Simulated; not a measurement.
Run report: YSe₂, geometry relaxation (part 1 of 2)

- system: YSe₂ (3 atoms in the cell)
- method: DFT PBE, scalar-relativistic, plane waves, PAW, no spin polarisation

The structure was built on a prototype by a generator; it need not be a known phase. It belongs to a series of runs on one base structure; here: volume × 1.040.

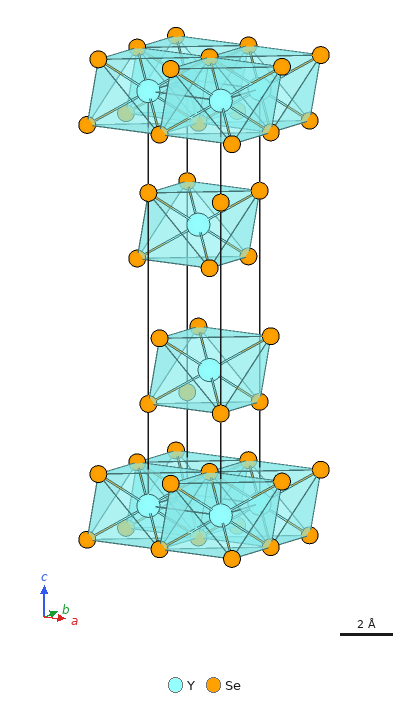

Fig. 1: The structure as given in the input (polyhedral view of the cell 3 times as large as that of the calculation, set on its symmetry axes, seen slightly off an axis; polyhedra are completed across the faces of the cell). An atom can appear more than once, as a periodic image.

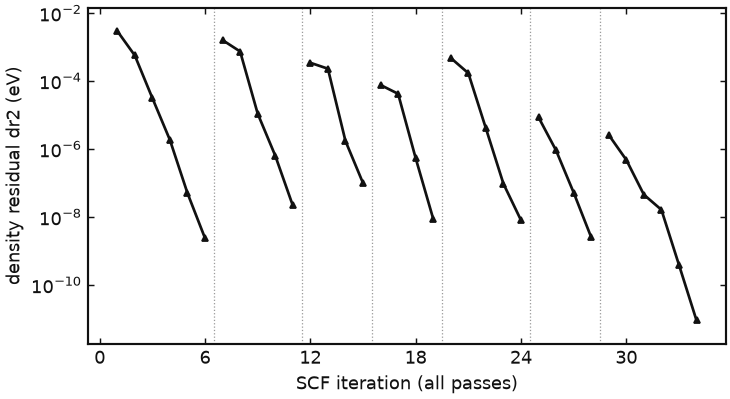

Fig. 2: Convergence of the self-consistent field: density residual dr2 against the SCF iteration. The dotted lines part the SCF passes of the relaxation: geometry steps, rejected trials and re-solves on a re-selected basis. The 7 passes take 4 to 6 iterations each, 34 in all.

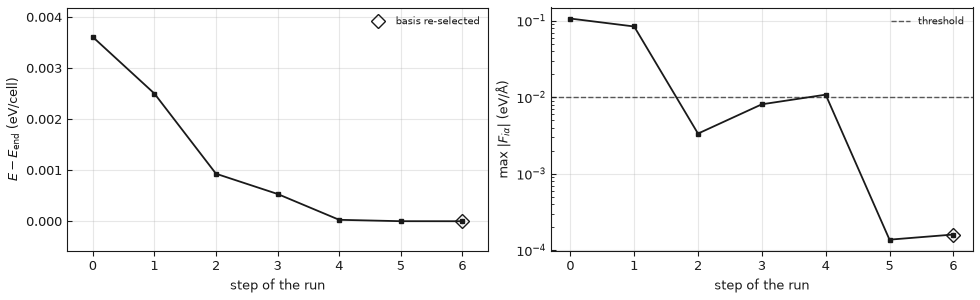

Fig. 3: Progress of the relaxation, step by step (the first geometry is step 0 here and step 1 in the log).

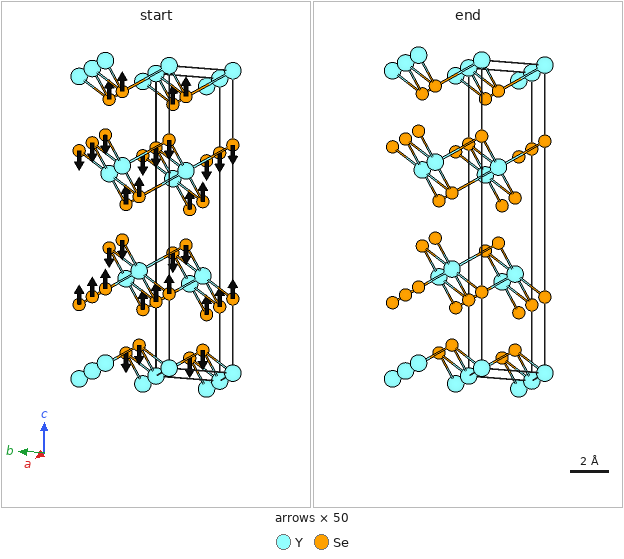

Fig. 4: Before (left) and after (right) the relaxation, at one scale (ball-and-stick view of the cell 3 times as large as that of the calculation, set on its symmetry axes, repeated 2 × 2 × 1, seen at an oblique angle). The black arrows give the displacements (without the part carried along by the change of the cell), magnified 50 times. The largest moves relative to the cell, 0.022 Å, are those of Se2 and Se3. Y stays in place. The drawn cell changes at constant volume: a = b 4.359 → 4.319 Å (−0.9 %), c 16.112 → 16.411 Å (+1.9 %). Among the contacts that change: Y1–Se2 2.886 → 2.868 Å. The space group stays R-3m (No. 166). Over 5 geometry steps the energy falls by 3.6 meV per cell of the calculation. Largest force component: 0.11 eV/Å at the start, 0.00016 eV/Å at the end. The pressure goes from −1.45 to −0.76 GPa. A last SCF at the same geometry on a re-selected plane-wave basis shifts the energy by next to nothing (0.0 meV per cell of the calculation). (Atoms are counted from 1 in the order of the input.)

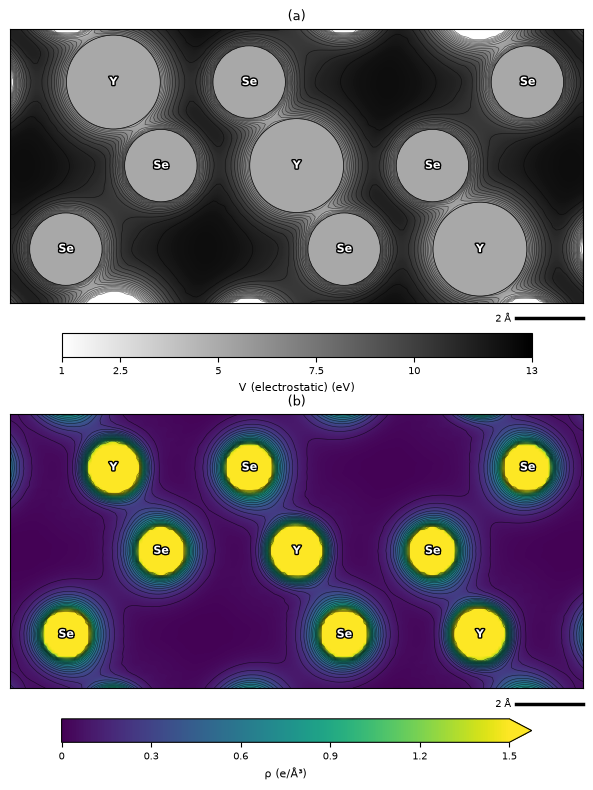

Fig. 5: (a) electrostatic potential energy of an electron; (b) valence pseudo-density on the (110) plane of the conventional cell. Grey discs, where drawn, cover atomic cores. Atoms in the plane: Y and Se. Y–Se (2.87 Å): ρ at the midpoint is about 0.28 e/Å³. Away from the nuclei the density in this plane falls to 0.006 e/Å³ at its lowest. Outside the cores the potential energy rises away from the atoms and is highest about 2.8 Å from the nearest atoms; outside the discs it spans about 10 eV, and its zero is arbitrary. The fields are those of the smooth PAW valence density.

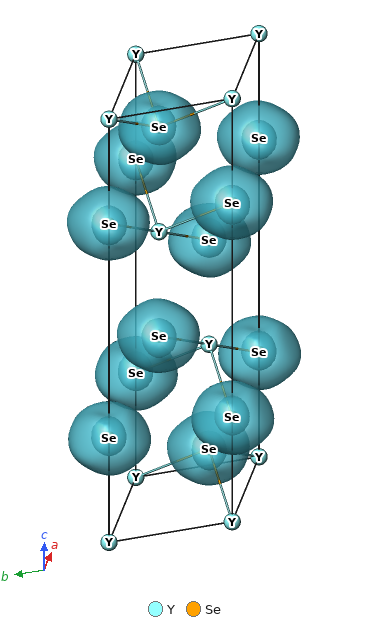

Fig. 6: Isosurface of the electron localisation function at 0.7 (cyan), seen at an oblique angle. Only the valence region is drawn (cores and ρ < 0.01 e/Å³ removed). Sticks mark near contacts. The outline is the cell set on symmetry axes. Along the contacts the grid gives the following. Y–Se (2.87 Å): the ELF is about 0.40 at the midpoint (a polar contact without a shared pair, in a metal).

The input that produced these results follows, with the program's output.

The input
```yaml
crystal:
  lattice:
    - [2.1794874983, 1.2583276937, 5.3707877282]
    - [-2.1794874983, 1.2583276937, 5.3707877282]
    - [0.0, -2.5166553877, 5.3707877281]
  atoms:
    - { symbol: "Y", position: [0.0, 0.0, 0.0] }
    - { symbol: Se, position: [0.2456661876, 0.2456661876, 0.2456661876] }
    - { symbol: Se, position: [0.7543338124, 0.7543338124, 0.7543338124] }
basis:
  ecutwfc: 420
  ecutrho_ratio: 4
kpoints:
  mp_grid: { grid: [10, 10, 10] }
hamiltonian:
  xc: pbe
scf:
  occupations: { method: gaussian, width: 0.05 }
output:
  forces: true
  stress: true
  eigenvalues: true
  write_density: true
  write_potential: true
  elf: true
  volumetric_format: npy
relax:
  f_tol: 0.01
  max_steps: 40
  cell: { stress_tol: 0.1, fix: [volume] }
```

Run as:
```bash
dft run input.yaml --threads 2 --pin off --max-ram 2662MiB --backend cpu --events-out ev --progress --plain --runs-dir out
```

Output
```
Engine: dft, aarch64-unknown-linux-gnu
Pseudopotentials: kind: paw
Pseudopotential: Y, paw, valence charge 11, recommended cutoff 420 eV (normal), Y.paw
Pseudopotential: Se, paw, valence charge 16, recommended cutoff 420 eV (normal), Se.paw
Functional definition: PBE
  parameter kappa = 0.804
  parameter beta = 0.06672455060314922
  exchange = pbe_x(kappa = kappa, mu = beta*pi^2/3)
  correlation = pbe_c(beta = beta)
Crystal: 3 atoms, lattice volume = 88.377 Å³
Basis set: ecut = 420 eV, 1751 PW (Γ), exchange–correlation on 80×80×80 points (8 copies of the dense FFT grid, shifted against one another)
Bands: 26, of which v1, the nominal top of the filled ones, is band 22 counted from 1 (21 counted from 0)
Symmetry: 12 space group operations
Space group: R-3m (ITA 166), of the structure as read, at distance tolerance 4.5e-5 Å
k-points: 116 of 1000
Non-local potential: Y, projectors of the file, l = 0: 3, l = 1: 2, l = 2: 2, l = 3: 1
Non-local potential: Se, projectors of the file, l = 0: 2, l = 1: 2, l = 2: 3, l = 3: 1
PAW form: soft (Blöchl's): semilocal exchange-correlation on the pseudo side does not see the compensation charge
PAW one-centre angular grid: Y, 590 points (default); XC on 64 Gauss nodes
PAW one-centre angular grid: Se, 590 points (default); XC on 64 Gauss nodes
Initial density: superposition of atomic densities (neutral atoms: chi_scale 0, normalization atom), corrected by the library's trained network
Initial wavefunctions: pseudopotential atomic-orbital guess
Functional: x = pbe(κ = 0.804, μ = 0.2195149727645171), c = pbe(β = 0.06672455060314922)
SCF iter   1: F=—  HF=-14790.739317 eV  |F-HF|=—  |Δ(HF+E_count)|=         —  Δρ=2.03e-3  dr2=2.95e-3  ethr=1.77e-3  ⟨swp⟩=6.0  Hψ=12483  notcnv=0
preconditioner: auto → LDOS  [metal: Δε(μ)=0.036 eV  Ē_g=7.796 eV  σ=0.050 eV  W_gap=0.39  n_scr=22 (ndim 8)  ℏωp=15.3 eV  f_vac=0.065  D(μ)=1.69/eV (n_scr^D=14)  β→1.0]
SCF iter   2: F=—  HF=-14790.738070 eV  |F-HF|=—  |Δ(HF+E_count)|=   1.25e-3  Δρ=7.85e-4  dr2=5.62e-4  ethr=6.86e-6  ⟨swp⟩=2.3  Hψ=6431  notcnv=0  defer=10
SCF iter   3: F=—  HF=-14790.737889 eV  |F-HF|=—  |Δ(HF+E_count)|=   1.81e-4  Δρ=1.64e-4  dr2=3.13e-5  ethr=1.31e-6  ⟨swp⟩=2.2  Hψ=5347  notcnv=0  defer=10
SCF iter   4: F=—  HF=-14790.737881 eV  |F-HF|=—  |Δ(HF+E_count)|=   7.74e-6  Δρ=3.83e-5  dr2=1.83e-6  ethr=7.28e-8  ⟨swp⟩=2.0  Hψ=5485  notcnv=0  defer=10
iter 5 did not close the SCF: its close was put off for the readings that it lacked (scf_convergence_deferred on its scf_iter line)
SCF iter   5: F=-14790.737882 eV  HF=-14790.737882 eV  |F-HF|=4.18e-8  |Δ(HF+E_count)|=   1.23e-6  Δρ=7.87e-6  dr2=4.99e-8  ethr=4.25e-9  ⟨swp⟩=2.0  Hψ=3855  notcnv=0  defer=10
SCF iter   6: F=-14790.737883 eV  HF=-14790.737883 eV  |F-HF|=3.01e-9  |Δ(HF+E_count)|=   5.85e-8  Δρ=1.93e-6  dr2=2.35e-9  ethr=1.16e-10  ⟨swp⟩=6.5  Hψ=18302  notcnv=0
SCF 1 converged in 6 iterations: F = -14790.737883 eV  dr2 = 2.35e-9
  greatest PAW one-centre occupation: 1.000 electrons in one spin orbital (limit 2), on the Se atom at site 2 (counted from 0), in its partial waves of l = 2
relax step   1: F+E_penalty+E_count = -14790.73788250 eV  Δ(F+E_penalty+E_count) = +0.000e0 eV  max|allowed force component| = 1.069e-1 eV/Å  Δτ_max = 0.0000 Å  P = -1.450 GPa  Ω = 88.377 Å³  fix = [volume]  reactions: volume -1.450 GPa  (6 SCF iters, dr2 threshold 1.00e-7 eV, accepted)
Initial density: handed on by an earlier stage of this run
Initial wavefunctions: those handed on with the density
iter 1 solved again at ethr=3.66e-6 eV; its pass at ethr=3.10e-3 eV (dr2=1.57e-3 eV) is discarded
SCF iter   1: F=—  HF=-14790.739404 eV  |F-HF|=—  |Δ(HF+E_count)|=         —  Δρ=1.62e-3  dr2=1.59e-3  ethr=3.66e-6  ⟨swp⟩=2.0  Hψ=14536  notcnv=0
preconditioner: auto → LDOS  [metal: Δε(μ)=0.021 eV  Ē_g=7.828 eV  σ=0.050 eV  W_gap=0.22  n_scr=22 (ndim 8)  ℏωp=15.3 eV  f_vac=0.068  D(μ)=2.01/eV (n_scr^D=14)  β→1.0]
SCF iter   2: F=—  HF=-14790.739229 eV  |F-HF|=—  |Δ(HF+E_count)|=   1.74e-4  Δρ=7.78e-4  dr2=7.35e-4  ethr=3.66e-6  ⟨swp⟩=2.0  Hψ=5916  notcnv=0
SCF iter   3: F=—  HF=-14790.738989 eV  |F-HF|=—  |Δ(HF+E_count)|=   2.40e-4  Δρ=1.16e-4  dr2=1.09e-5  ethr=1.71e-6  ⟨swp⟩=2.5  Hψ=4853  notcnv=0
SCF iter   4: F=—  HF=-14790.738991 eV  |F-HF|=—  |Δ(HF+E_count)|=   1.37e-6  Δρ=2.80e-5  dr2=6.33e-7  ethr=2.53e-8  ⟨swp⟩=3.0  Hψ=5421  notcnv=0
SCF iter   5: F=-14790.738991 eV  HF=-14790.738991 eV  |F-HF|=3.54e-9  |Δ(HF+E_count)|=   3.07e-7  Δρ=5.54e-6  dr2=2.16e-8  ethr=6.98e-10  ⟨swp⟩=9.2  Hψ=21155  notcnv=0
SCF 2 converged in 5 iterations: F = -14790.738991 eV  dr2 = 2.16e-8
  Residual-converged pass: ⟨swp⟩=1.0  Hψ=3482  notcnv=0  max |occ|·‖R‖ = 7.0e-9 eV (tolerance 1.0e-8 eV)  dr2=2.16e-8  dr2_onsite=2.50e-9  max |Δocc| = 7.1e-11
relax step   2: F+E_penalty+E_count = -14790.73899088 eV  Δ(F+E_penalty+E_count) = -1.108e-3 eV  max|allowed force component| = 8.417e-2 eV/Å  Δτ_max = 0.0341 Å  P = -0.736 GPa  Ω = 88.377 Å³  energy of the carried Pulay correction = -4.928e-19 eV  fix = [volume]  reactions: volume -0.736 GPa  (5 SCF iters, dr2 threshold 3.00e-7 eV, accepted)
Basis set: ecut = 420 eV, 1741 PW (Γ), exchange–correlation on 80×80×80 points (8 copies of the dense FFT grid, shifted against one another)
iter 1 solved again at ethr=8.59e-7 eV; its pass at ethr=3.10e-3 eV (dr2=3.69e-4 eV) is discarded
SCF iter   1: F=—  HF=-14790.740647 eV  |F-HF|=—  |Δ(HF+E_count)|=         —  Δρ=7.01e-4  dr2=3.42e-4  ethr=8.59e-7  ⟨swp⟩=2.1  Hψ=15917  notcnv=0
preconditioner: auto → LDOS  [metal: Δε(μ)=0.029 eV  Ē_g=7.834 eV  σ=0.050 eV  W_gap=0.31  n_scr=22 (ndim 8)  ℏωp=15.3 eV  f_vac=0.066  D(μ)=2.01/eV (n_scr^D=14)  β→1.0]
SCF iter   2: F=—  HF=-14790.740635 eV  |F-HF|=—  |Δ(HF+E_count)|=   1.28e-5  Δρ=3.98e-4  dr2=2.29e-4  ethr=7.94e-7  ⟨swp⟩=2.0  Hψ=5568  notcnv=0
SCF iter   3: F=—  HF=-14790.740561 eV  |F-HF|=—  |Δ(HF+E_count)|=   7.35e-5  Δρ=5.47e-5  dr2=1.71e-6  ethr=5.34e-7  ⟨swp⟩=2.0  Hψ=3907  notcnv=0
SCF iter   4: F=-14790.740562 eV  HF=-14790.740562 eV  |F-HF|=8.03e-9  |Δ(HF+E_count)|=   1.20e-6  Δρ=9.98e-6  dr2=9.86e-8  ethr=6.98e-10  ⟨swp⟩=10.1  Hψ=26232  notcnv=0
SCF 3 converged in 4 iterations: F = -14790.740562 eV  dr2 = 9.86e-8
relax step   3: F+E_penalty+E_count = -14790.74056239 eV  Δ(F+E_penalty+E_count) = -1.572e-3 eV  max|allowed force component| = 3.356e-3 eV/Å  Δτ_max = 0.0140 Å  P = -0.989 GPa  Ω = 88.377 Å³  energy of the carried Pulay correction = -4.928e-19 eV  fix = [volume]  reactions: volume -0.989 GPa  (4 SCF iters, dr2 threshold 3.00e-7 eV, accepted)
Basis set: ecut = 420 eV, 1717 PW (Γ), exchange–correlation on 80×80×80 points (8 copies of the dense FFT grid, shifted against one another)
iter 1 solved again at ethr=2.09e-7 eV; its pass at ethr=3.10e-3 eV (dr2=8.98e-5 eV) is discarded
SCF iter   1: F=—  HF=-14790.740971 eV  |F-HF|=—  |Δ(HF+E_count)|=         —  Δρ=2.19e-4  dr2=7.60e-5  ethr=2.09e-7  ⟨swp⟩=3.1  Hψ=17097  notcnv=0
preconditioner: auto → LDOS  [metal: Δε(μ)=0.004 eV  Ē_g=7.836 eV  σ=0.050 eV  W_gap=0.05  n_scr=22 (ndim 8)  ℏωp=15.3 eV  f_vac=0.065  D(μ)=2.10/eV (n_scr^D=14)  β→1.0]
SCF iter   2: F=—  HF=-14790.740967 eV  |F-HF|=—  |Δ(HF+E_count)|=   3.45e-6  Δρ=1.46e-4  dr2=4.18e-5  ethr=1.77e-7  ⟨swp⟩=2.0  Hψ=5521  notcnv=0
SCF iter   3: F=—  HF=-14790.740958 eV  |F-HF|=—  |Δ(HF+E_count)|=   8.98e-6  Δρ=2.30e-5  dr2=5.33e-7  ethr=9.72e-8  ⟨swp⟩=2.0  Hψ=3806  notcnv=0
SCF iter   4: F=-14790.740959 eV  HF=-14790.740959 eV  |F-HF|=6.32e-9  |Δ(HF+E_count)|=   3.46e-7  Δρ=4.00e-6  dr2=8.71e-9  ethr=1.43e-10  ⟨swp⟩=9.3  Hψ=23268  notcnv=0
SCF 4 converged in 4 iterations: F = -14790.740959 eV  dr2 = 8.71e-9
```

Timing: the PBE fixed-volume relaxation behind this (3 atoms in its input) needed 56 s of wall time on 2 threads of Arm Neoverse V1, with a peak memory of 0.57 GiB. The host was shared, so the time is rough. The program was a development build.
